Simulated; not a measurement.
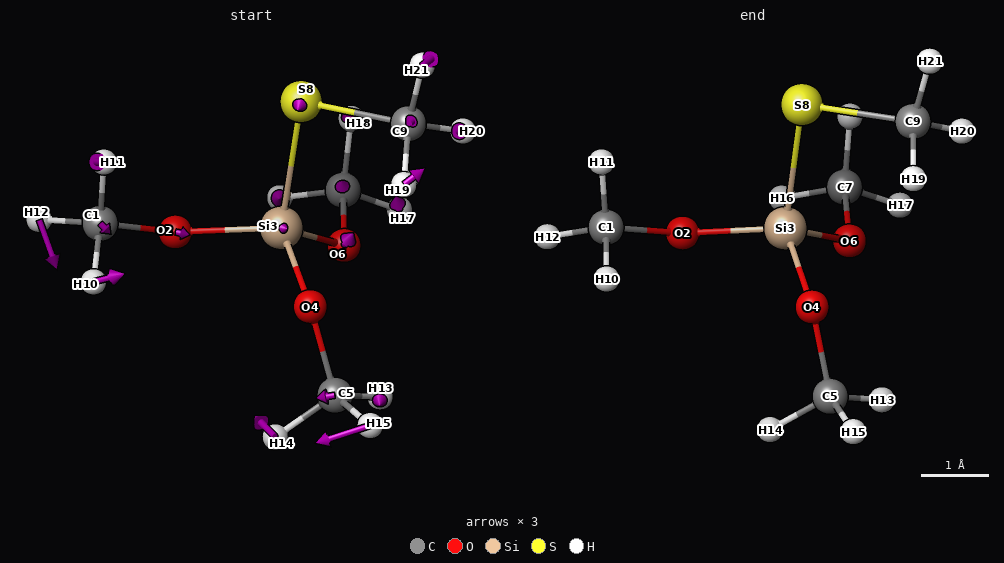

The structure of C$_{4}$H$_{12}$O$_{3}$SSi before (left) and after (right) a relaxation, at one scale. The purple arrows give the displacements, magnified 3 times.

The picture is a ball-and-stick view, seen from a free direction.

The start comes from PBE-D4/def2-SVP.

Level of theory: RKS PBE0-D4/def2-TZVP. (force threshold 0.005 eV/Å; at most 150 steps)

> Summarise the run.

The energy falls by 15.3 kJ/mol in 19 geometry steps. The largest force component goes from 0.94 to 0.0032 eV/Å. The largest move after the best rigid fit is that of H15, 0.30 Å. By element the largest moves are H 0.30 Å, O 0.12 Å, C 0.11 Å, S 0.09 Å, Si 0.05 Å. Near-neighbour distances that change, for instance: Si3–O4 1.664 → 1.626 Å, O2–Si3 1.666 → 1.629 Å, Si3–S8 2.136 → 2.112 Å, S8–C9 1.840 → 1.818 Å.

Timing: the PBE0-D4/def2-TZVP relaxation behind this (21 atoms in its input) needed 41 s of wall time on one NVIDIA H100 GPU, with 6 threads (processor not recorded). The GPU was shared, and the program was a development build.
